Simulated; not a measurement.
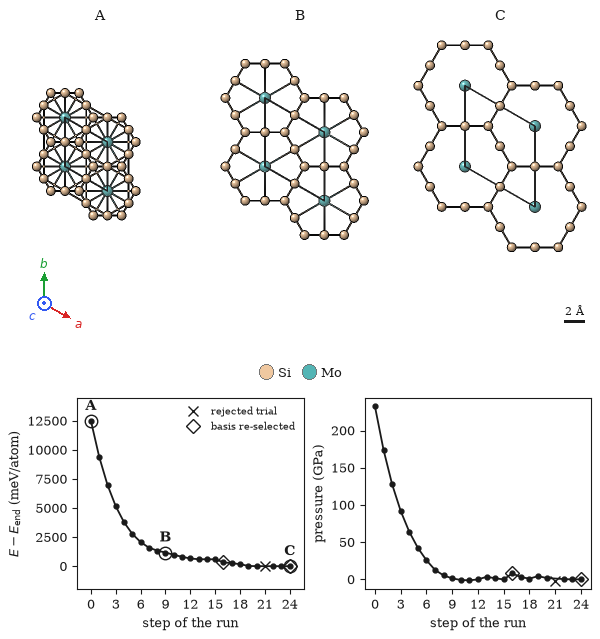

Frames of a relaxation of crystalline Si$_{5}$Mo (a generated structure, set up in P6/mmm) (coarse preliminary run), marked on the history of the run. Style: ball-and-stick. Shown: the cell of the calculation, along the c axis.

The calculation used DFT PBE, scalar-relativistic, plane waves, PAW. Set-up: plane-wave cutoff 420 eV; k-point mesh 6 × 6 × 4; occupations gaussian; smearing width 0.1 eV; no spin polarisation; cell and atoms relaxed; force threshold 0.04 eV/Å; at most 70 steps.

Question: Describe the path.

Answer: The atoms keep their places relative to the cell (all moves are under 0.005 Å). Cell: a = b 5.067 → 8.357 Å (+64.9 %), c 4.263 → 2.336 Å (−45.2 %). Volume +49.0 %. Near-neighbour distances that change, for instance: Si–Si 4.263 → 2.336 Å, Mo–Mo 4.263 → 2.336 Å, Si–Si 2.926 → 4.825 Å, Si–Si 2.534 → 4.179 Å. The space group stays P6/mmm (No. 191). After 21 accepted moves (24 points after the start) the energy has fallen by 12487 meV per atom. All forces vanish by symmetry, so only the cell relaxes. The pressure goes from 232.35 to 0.11 GPa. The line search rejected the trial step at point 21 of the run, counted from 0. The SCF was repeated twice at an unchanged geometry on a basis and grid sized afresh for the cell, which shifted the energy by 262 meV per atom at most. Energy changes below include the shifts from bases selected anew. From step 0 to 9: volume +58.3 %, energy −11310 meV per atom. From step 9 to 24: volume −5.8 %, energy −1177 meV per atom.

```
step  E − E(0), meV/atom  pressure, GPa  volume, Å³/atom                      note
   0                0.00         232.35           15.801                          
   1            -3089.80         174.09           17.325                          
   2            -5501.07         127.78           18.888                          
   3            -7337.22          91.84           20.477                          
   4            -8713.20          63.93           22.068                          
   5            -9713.97          42.32           23.608                          
   6           -10409.65          25.73           24.974                          
   7           -10891.94          12.72           25.822                          
   8           -11140.28           5.32           25.751                          
   9           -11309.81           1.39           25.008                          
  10           -11501.38          -0.78           23.925                          
  11           -11678.55          -1.23           22.694                          
  12           -11820.74          -0.06           21.386                          
  13           -11885.05           3.43           20.099                          
  14           -11889.04           1.60           20.405                          
  15           -11890.82          -0.10           20.639                          
  16           -12152.40           8.15           20.639  same geometry, new basis
  17           -12226.61           3.06           21.815                          
  18           -12305.70           1.05           22.388                          
  19           -12461.81           4.39           21.957                          
  20           -12480.17           1.88           22.941                          
  21           -12475.64          -1.82           23.899                  rejected
  22           -12482.93           0.42           23.315                          
  23           -12483.32          -0.03           23.548                          
  24           -12486.93           0.11           23.548  same geometry, new basis
```

Run time: the PBE cell relaxation behind this (6 atoms in its input) took 1.7 min of wall time on one thread of Intel Xeon at 2.7 GHz, with a peak memory of 0.44 GiB. Command: `dft run input.yaml --threads 1 --pin off --max-ram 2560MiB --backend cpu --events-out ev --progress --plain --runs-dir out`. The host was shared, so the time is rough. The program was a development build.
